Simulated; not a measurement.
CH₆GeO₂

```yaml
atoms:
  - { symbol: Ge, position_ang: [-1.0945, 1.2496, -0.2143] }
  - { symbol: O, position_ang: [0.5950, 0.1635, 0.4602] }
  - { symbol: C, position_ang: [0.7392, -1.2387, 0.2182] }
  - { symbol: O, position_ang: [-0.1097, 2.0205, -1.3013] }
  - { symbol: H, position_ang: [1.0791, 0.6836, -0.2178] }
  - { symbol: H, position_ang: [-1.5435, 1.8680, 1.1267] }
  - { symbol: H, position_ang: [-1.9802, 0.0339, -0.5880] }
  - { symbol: H, position_ang: [0.4109, -1.4984, -0.7909] }
  - { symbol: H, position_ang: [0.1218, -1.7561, 0.9495] }
  - { symbol: H, position_ang: [1.7818, -1.5260, 0.3580] }
```

The product side of a reaction path; geometry: PBE0-D4/def2-TZVP.

Method: RKS PBE0-D4/def2-TZVPP.

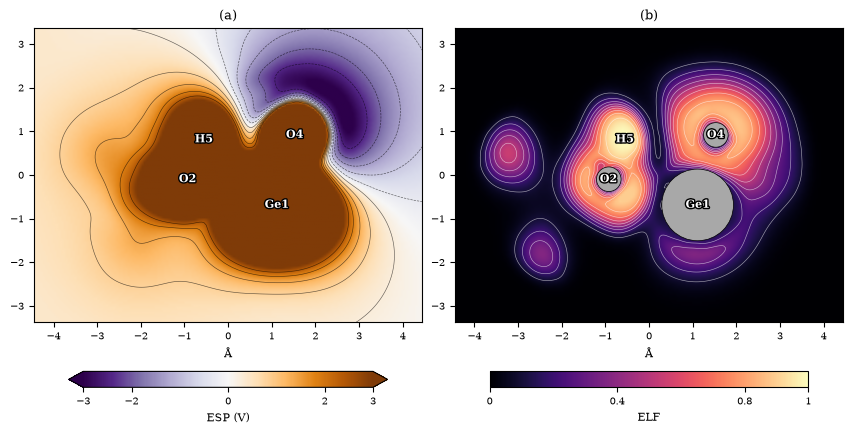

Figure 1. (a) electrostatic potential; (b) electron localisation function on the plane of atoms Ge1, O2 and H5. Grey discs cover the atomic cores in the ELF map.

> Describe what can be read from this map.

The plane passes through Ge, O and H nuclei.
Ge–O (1.66 Å): the ELF peaks at about 0.75 in the valence shell of O, 0.6 Å from its nucleus, and is about 0.30 at the midpoint.
O–H (0.98 Å): the ELF climbs to about 1 towards the hydrogen, as it does in any bond to H; an ordinary covalent bond to hydrogen.
The ELF also peaks beside O4, away from the bonds: lone-pair regions.
In this plane, outside the dense part of the molecule, the potential is most negative (−3.1 V) near O4.

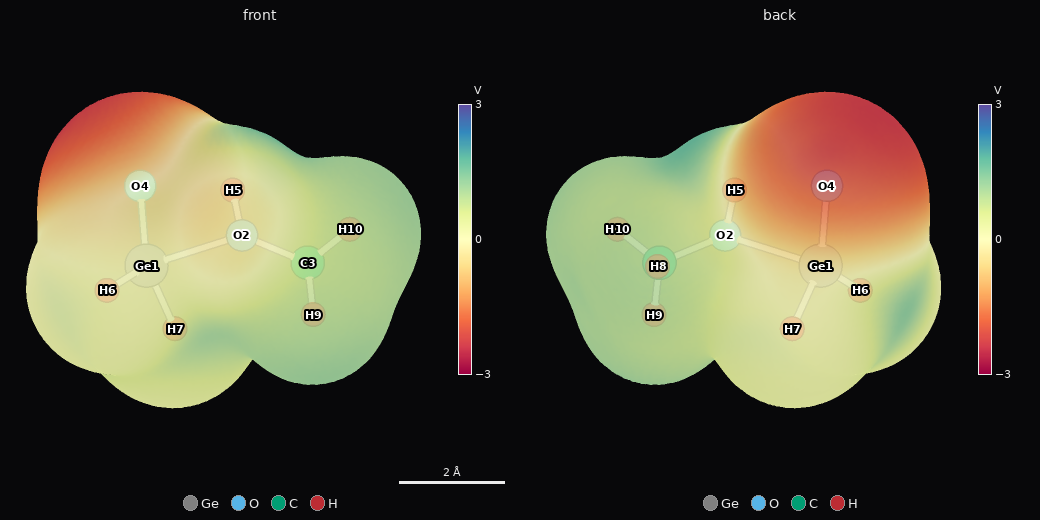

Figure 2. The molecular electrostatic potential painted on the density surface at 0.001 e/bohr³, seen from the front and from behind; red is negative and blue positive.

> Where is the surface potential most negative and most positive?

The most negative region (about −2.4 V) lies over O4, the most positive (about +1.7 V) over H5. O4 is a likely acceptor of a hydrogen bond.

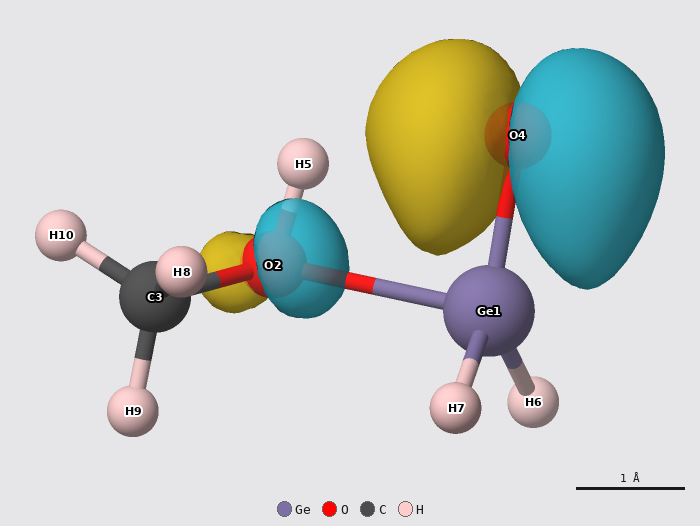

Figure 3. The HOMO−1 at ±0.15 Å⁻³ᐟ² (yellow and cyan are the two phases), seen at an oblique angle.

> Describe this orbital and give its energy.

It lies mainly on O4 (about 75 %), Ge1 (about 15 %) and O2 (about 5 %); largely a lone pair of O4. Its energy is −7.30 eV.

Timing: the PBE0-D4/def2-TZVPP run behind this (10 atoms in its input) took 4.3 s of wall time on 4 threads of Intel Xeon at 2.5 GHz. Launch command: `dft run in.yaml --threads 4 --pin off --events-out ev --progress --plain --max-ram 9574MiB`. The host was shared, and the program was a development build.
